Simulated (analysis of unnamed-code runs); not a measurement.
# Configuration-coordinate diagram: V_B–O_N in BN

A pair of a B vacancy and O on an N site (V_B–O_N) in BN (F4̄3m), neutral, in a supercell of 64 atoms. The excited state was held by fixing the occupations (ΔSCF, PBEsol). Points are runs on the straight line between the two relaxed structures, lines harmonic fits. The two panels have one scale, with a break between them.

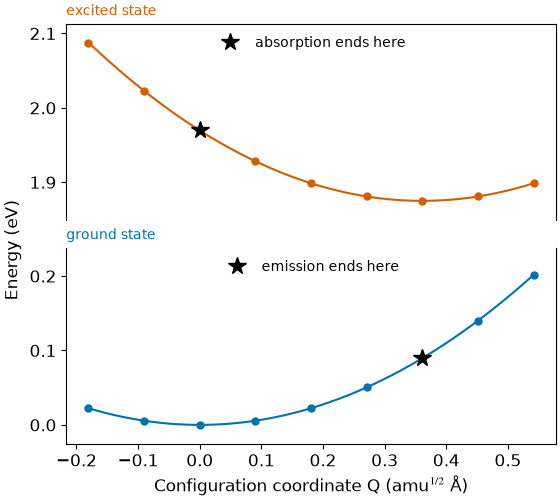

The two minima lie 0.36 amu¹ᐟ² Å apart, and the upper one is 1.88 eV higher. Absorption, straight up from the ground state's minimum, takes 1.97 eV and emission gives back 1.79 eV, so the Stokes shift is 0.18 eV. The zero-phonon line between the minima is at 1.88 eV. The curvatures amount to vibrations of 76 meV below and 78 meV above; with the relaxation energies of 0.09 and 0.09 eV this gives Huang–Rhys factors of 1.2 and 1.2. The diagram follows a single effective mode.

Unless a measurement is named, the values are calculated.

Wall times in the study that this comes from, which may hold more runs than are used here, all on 4 threads of Intel Xeon Platinum 8488C (Sapphire Rapids), shared host:

| run | level | formula | atoms | k-mesh | cutoff | runs | wall time |
| --- | --- | --- | --- | --- | --- | --- | --- |
| cell relaxation | PBEsol | BN | 2 | 13×13×13 | 420 eV | 1 | 0.55 s |
| relaxation of atoms | PBEsol, spin-polarised | B31N31O | 63 | 1×1×1 | 420 eV | 1 | 14 s |
| write-host-input (post-processing) | PBEsol | BN | 2 | – | – | 2 | 0.29 to 0.32 s each |
| SCF | PBEsol | BN | 8 | 2×2×2 | 420 eV | 1 | 0.33 s |
| SCF and fields at the nuclei, from a saved state | PBEsol, spin-polarised | B31N31O | 63 | 1×1×1 | 420 eV | 1 | 7.5 s |
| SCF and bands | PBEsol | BN | 8 | 2×2×2 | 420 eV | 1 | 1.5 s |
| place-levels (post-processing) | PBEsol | B31N31O | 63 | – | – | 1 | 0.1 s |
| SCF, from a saved state | PBEsol, spin-polarised | B31N31O | 63 | 1×1×1 | 420 eV | 20 | 1.4 to 7.5 s each |
| relaxation of atoms, from a saved state | PBEsol, spin-polarised | B31N31O | 63 | 1×1×1 | 420 eV | 1 | 16 s |

Each time is that of one step. Some steps read the files of earlier runs, which need not all be listed here.
